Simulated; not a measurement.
## Geometry relaxation, with input and output: SiH2BrO (charge +1)

The run: geometry relaxation of SiH2BrO, charge +1. Method and program: RKS PBE-D4/def2-TZVP.

Figures and captions count atoms from 1; the log counts them from 0 in places.

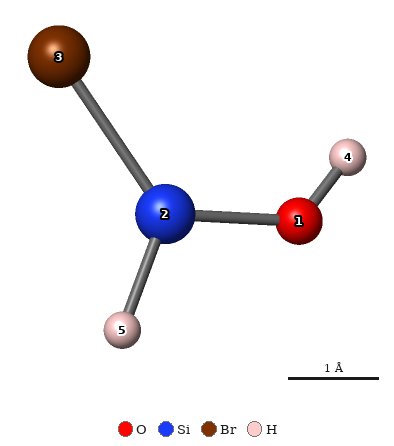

Fig. 1: The structure as given in the input (ball-and-stick view, seen at a tilt; atoms are numbered from 1 in the order of the input).

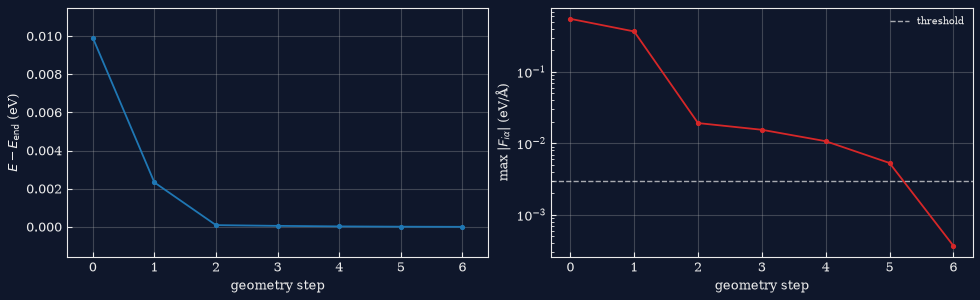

Fig. 2: Progress of the relaxation, step by step (the first geometry is step 0 here and step 1 in the log).

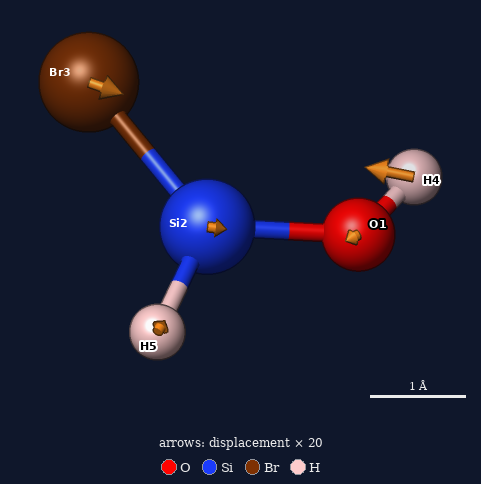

Fig. 3: The starting structure with the displacements as orange arrows, magnified 20 times (ball-and-stick view, seen at a tilt). The two geometries are laid on each other by the best rigid fit. After 6 geometry steps the energy has fallen by 0.010 eV. Largest force component: 0.55 eV/Å at the start, 0.00037 eV/Å at the end. The largest move after the best rigid fit is that of H4, 0.027 Å. Largest moves by element: H 0.027 Å, Br 0.020 Å, Si 0.011 Å, O 0.009 Å. Among the contacts that change: O1–Si2 1.606 → 1.588 Å, Si2–Br3 2.130 → 2.121 Å, Si2–H5 1.480 → 1.474 Å, O1–H4 0.981 → 0.977 Å. (Atoms are counted from 1 in the order of the input.)

The input that produced these results follows, with the program's output.

## Input file
```yaml
crystal:
  periodic: [false, false, false]
  atoms:
    - { symbol: O, position_ang: [-1.153178, -0.132903, -0.369854] }
    - { symbol: Si, position_ang: [0.332701, 0.330464, 0.024862] }
    - { symbol: Br, position_ang: [1.804764, -0.937006, 0.899023] }
    - { symbol: H, position_ang: [-1.567396, -1.016449, -0.268553] }
    - { symbol: H, position_ang: [0.583109, 1.755894, -0.285479] }
total_charge: 1
basis:
  gaussian: { orbitals: def2-TZVP }
hamiltonian:
  xc: pbe
  dispersion: d4
output:
  forces: true
relax:
  f_tol: 0.003
  max_steps: 120
```

Run as:
```bash
dft run input.yaml --threads 1 --pin off --max-ram 2560MiB --backend cpu --events-out ev --progress --plain --runs-dir out
```

## What the program printed
```
The last accepted step is kept in [file] (removed where the run ends without a failure and the disk answers)
Engine: dft, aarch64-unknown-linux-gnu
Functional definition: PBE
  parameter kappa = 0.804
  parameter beta = 0.06672455060314922
  exchange = pbe_x(kappa = kappa, mu = beta*pi^2/3)
  correlation = pbe_c(beta = beta)
867 factors; their error is unknown
mean field evaluation 1: about -79967.4472 eV, gradient 9.5e1 eV
mean field evaluation 2: about -79832.7421 eV, gradient 2.0e2 eV
mean field evaluation 4: about -79980.7256 eV, gradient 2.5e1 eV
mean field evaluation 8: about -79981.9322 eV, gradient 6.8e-2 eV
mean field evaluation 16: about -79981.9017 eV, gradient 5.1e-5 eV
mean field -79981.90174346 eV, -2939.2806753919 hartree, gradient 5.1e-5 eV, S^2 0.000000; 0 other end points of the search recorded, 0 dependent functions left out
the calculation of the forces begins
reference -79981.90177635 eV, -2939.2806766008 hartree; 29, 29 occupied and 99, 99 virtual orbitals, 867 factors
relax step   1: F+E_penalty+E_count = -79981.99392436 eV  Δ(F+E_penalty+E_count) = +0.000e0 eV  max|allowed force component| = 5.526e-1 eV/Å  Δτ_max = 0.0000 Å  (27 SCF iters, accepted)
these checks for a lower state are left out or cut short: starts, cluster_reference, orbital_swaps, neighbouring_geometries, increment
867 factors; their error is unknown
mean field -79981.90908743 eV, -2939.2809452780 hartree, gradient 1.2e-5 eV, S^2 0.000000; 0 other end points of the search recorded, 0 dependent functions left out
the calculation of the forces begins
reference -79981.90912026 eV, -2939.2809464845 hartree; 29, 29 occupied and 99, 99 virtual orbitals, 867 factors
relax step   2: F+E_penalty+E_count = -79982.00150893 eV  Δ(F+E_penalty+E_count) = -7.585e-3 eV  max|allowed force component| = 3.681e-1 eV/Å  Δτ_max = 0.0114 Å  (30 SCF iters, accepted)
these checks for a lower state are left out or cut short: starts, cluster_reference, orbital_swaps, neighbouring_geometries, increment
867 factors; their error is unknown
mean field -79981.91119169 eV, -2939.2810226082 hartree, gradient 1.2e-5 eV, S^2 0.000000; 0 other end points of the search recorded, 0 dependent functions left out
the calculation of the forces begins
reference -79981.91122450 eV, -2939.2810238137 hartree; 29, 29 occupied and 99, 99 virtual orbitals, 867 factors
relax step   3: F+E_penalty+E_count = -79982.00374838 eV  Δ(F+E_penalty+E_count) = -2.239e-3 eV  max|allowed force component| = 1.927e-2 eV/Å  Δτ_max = 0.0104 Å  (29 SCF iters, accepted)
these checks for a lower state are left out or cut short: starts, cluster_reference, orbital_swaps, neighbouring_geometries, increment
867 factors; their error is unknown
mean field evaluation 32: about -79981.9412 eV, gradient 2.0e-1 eV
mean field -79981.91121866 eV, -2939.2810235993 hartree, gradient 2.4e-5 eV, S^2 0.000000; 0 other end points of the search recorded, 0 dependent functions left out
the calculation of the forces begins
reference -79981.91125147 eV, -2939.2810248048 hartree; 29, 29 occupied and 99, 99 virtual orbitals, 867 factors
relax step   4: F+E_penalty+E_count = -79982.00378614 eV  Δ(F+E_penalty+E_count) = -3.776e-5 eV  max|allowed force component| = 1.553e-2 eV/Å  Δτ_max = 0.0018 Å  (22 SCF iters, accepted)
these checks for a lower state are left out or cut short: starts, cluster_reference, orbital_swaps, neighbouring_geometries, increment
867 factors; their error is unknown
mean field -79981.91123670 eV, -2939.2810242620 hartree, gradient 1.4e-5 eV, S^2 0.000000; 0 other end points of the search recorded, 0 dependent functions left out
the calculation of the forces begins
reference -79981.91126950 eV, -2939.2810254674 hartree; 29, 29 occupied and 99, 99 virtual orbitals, 867 factors
relax step   5: F+E_penalty+E_count = -79982.00381422 eV  Δ(F+E_penalty+E_count) = -2.808e-5 eV  max|allowed force component| = 1.075e-2 eV/Å  Δτ_max = 0.0023 Å  (23 SCF iters, accepted)
these checks for a lower state are left out or cut short: starts, cluster_reference, orbital_swaps, neighbouring_geometries, increment
867 factors; their error is unknown
mean field -79981.91124830 eV, -2939.2810246885 hartree, gradient 1.2e-5 eV, S^2 0.000000; 0 other end points of the search recorded, 0 dependent functions left out
the calculation of the forces begins
reference -79981.91128110 eV, -2939.2810258939 hartree; 29, 29 occupied and 99, 99 virtual orbitals, 867 factors
relax step   6: F+E_penalty+E_count = -79982.00382920 eV  Δ(F+E_penalty+E_count) = -1.498e-5 eV  max|allowed force component| = 5.330e-3 eV/Å  Δτ_max = 0.0018 Å  (22 SCF iters, accepted)
these checks for a lower state are left out or cut short: starts, cluster_reference, orbital_swaps, neighbouring_geometries, increment
867 factors; their error is unknown
mean field -79981.91125666 eV, -2939.2810249958 hartree, gradient 9.2e-6 eV, S^2 0.000000; 0 other end points of the search recorded, 0 dependent functions left out
the calculation of the forces begins
reference -79981.91128946 eV, -2939.2810262011 hartree; 29, 29 occupied and 99, 99 virtual orbitals, 867 factors
relax step   7: F+E_penalty+E_count = -79982.00383710 eV  Δ(F+E_penalty+E_count) = -7.898e-6 eV  max|allowed force component| = 3.714e-4 eV/Å  Δτ_max = 0.0015 Å  (22 SCF iters, accepted)
867 factors; their error is unknown
mean field evaluation 64: about -79981.9398 eV, gradient 7.4e-1 eV
mean field -79981.91125666 eV, -2939.2810249958 hartree, gradient 9.0e-6 eV, S^2 0.000000; 1 other end points of the search recorded, 0 dependent functions left out
the calculation of the forces begins
reference -79981.91128946 eV, -2939.2810262011 hartree; 29, 29 occupied and 99, 99 virtual orbitals, 867 factors
Total energy: -79982.00386989 eV, -2939.2844284692 hartree
Atom 0 at    -1.147380    -0.126244    -0.369548 Å, force    -0.000003     0.000215    -0.000057 eV/Å
Atom 1 at     0.322455     0.328331     0.021912 Å, force    -0.000172    -0.000371     0.000048 eV/Å
Atom 2 at     1.786146    -0.936113     0.892198 Å, force     0.000057     0.000013     0.000016 eV/Å
Atom 3 at    -1.541804    -1.013253    -0.260531 Å, force     0.000118    -0.000016     0.000041 eV/Å
Atom 4 at     0.580582     1.747279    -0.284032 Å, force     0.000001     0.000158    -0.000048 eV/Å
Dipole moment:    -0.530210     0.263340    -0.260775 e Å
```

## Trajectory as extended XYZ (Å, eV, eV/Å), 7 frames, from step=1 to step=7
```
5
Properties=species:S:1:pos:R:3:forces:R:3 step=1 energy=-79981.99392
O    -1.1532   -0.1329   -0.3699    0.5332   0.1243   0.1536
Si    0.3327    0.3305    0.0249   -0.5526  -0.3034  -0.1098
Br    1.8048   -0.9370    0.8990   -0.1304   0.1181  -0.0791
H    -1.5674   -1.0164   -0.2686    0.1700   0.1600   0.0149
H     0.5831    1.7559   -0.2855   -0.0203  -0.0991   0.0204
5
Properties=species:S:1:pos:R:3:forces:R:3 step=2 energy=-79982.00151
O    -1.1487   -0.1300   -0.3690    0.2972   0.1065   0.0751
Si    0.3296    0.3272    0.0247   -0.3681  -0.1077  -0.0997
Br    1.7957   -0.9334    0.8948    0.0037  -0.0030   0.0021
H    -1.5570   -1.0125   -0.2661    0.0689   0.0349   0.0146
H     0.5804    1.7486   -0.2845   -0.0017  -0.0307   0.0080
5
Properties=species:S:1:pos:R:3:forces:R:3 step=3 energy=-79982.00375
O    -1.1449   -0.1268   -0.3685   -0.0193   0.0064  -0.0085
Si    0.3243    0.3266    0.0230    0.0066   0.0024   0.0016
Br    1.7902   -0.9351    0.8934   -0.0019   0.0004  -0.0008
H    -1.5472   -1.0103   -0.2632    0.0050  -0.0137   0.0056
H     0.5776    1.7457   -0.2846    0.0096   0.0045   0.0021
5
Properties=species:S:1:pos:R:3:forces:R:3 step=4 energy=-79982.00379
O    -1.1455   -0.1273   -0.3686   -0.0155   0.0073  -0.0076
Si    0.3237    0.3273    0.0226    0.0026   0.0008   0.0008
Br    1.7890   -0.9349    0.8929    0.0017  -0.0021   0.0012
H    -1.5464   -1.0115   -0.2627    0.0079  -0.0068   0.0047
H     0.5793    1.7464   -0.2843    0.0033   0.0008   0.0009
5
Properties=species:S:1:pos:R:3:forces:R:3 step=5 energy=-79982.00381
O    -1.1464   -0.1273   -0.3689   -0.0108   0.0073  -0.0057
Si    0.3228    0.3281    0.0221    0.0049  -0.0037   0.0025
Br    1.7875   -0.9351    0.8924    0.0009  -0.0010   0.0007
H    -1.5448   -1.0127   -0.2617    0.0073  -0.0016   0.0030
H     0.5809    1.7471   -0.2839   -0.0024  -0.0010  -0.0005
5
Properties=species:S:1:pos:R:3:forces:R:3 step=6 energy=-79982.00383
O    -1.1471   -0.1269   -0.3692   -0.0053   0.0040  -0.0033
Si    0.3224    0.3284    0.0218    0.0035  -0.0032   0.0027
Br    1.7866   -0.9355    0.8922    0.0002  -0.0003   0.0000
H    -1.5432   -1.0133   -0.2610    0.0046   0.0009   0.0015
H     0.5812    1.7473   -0.2838   -0.0030  -0.0014  -0.0008
5
Properties=species:S:1:pos:R:3:forces:R:3 step=7 energy=-79982.00384
O    -1.1474   -0.1262   -0.3695    0.0000   0.0002  -0.0001
Si    0.3225    0.3283    0.0219   -0.0002  -0.0004   0.0000
Br    1.7861   -0.9361    0.8922    0.0001   0.0000   0.0000
H    -1.5418   -1.0133   -0.2605    0.0001   0.0000   0.0000
H     0.5806    1.7473   -0.2840    0.0000   0.0002   0.0000
```

## Summary

| quantity | value |
| --- | --- |
| outcome | converged |
| total energy | −79982.0039 eV |
| mean-field energy | −79981.9113 eV |
| largest force (length of the vector) at the end | under 0.001 eV/Å |
| hardware | 1 thread of Arm Neoverse V2, 24 GiB of memory available, shared host |
| wall time | 20 s |
| peak memory | 0.2 GiB |
